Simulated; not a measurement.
System: Am⁷¹⁺ (Z = 95, 24 electrons), configuration [Ar] 3d6 (high spin). Computed with the in-house radial solver: scalar-relativistic Kohn-Sham, r2SCAN, spin-polarised, spherical densities, finite nucleus.

Wanted: the electron density ρ(r) on a logarithmic scale.

The density falls from 3.2×10⁶ electrons/bohr³ at the inner end (r = 0.00053 bohr) to 0.001 at r = 0.473 bohr, a common measure of the size of an atom or ion. The steps in the slope mark the shells; the radial density has its minima at 0.017 and 0.081 bohr.

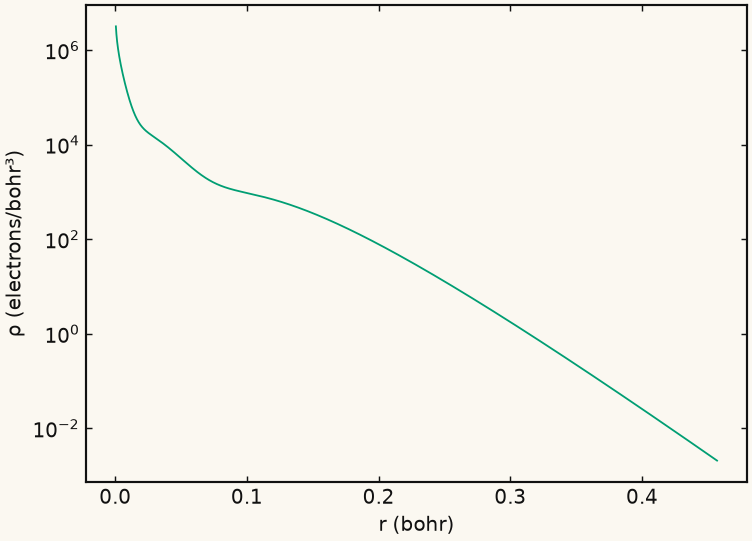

The run behind this took 0.16 s on one thread (processor not recorded).
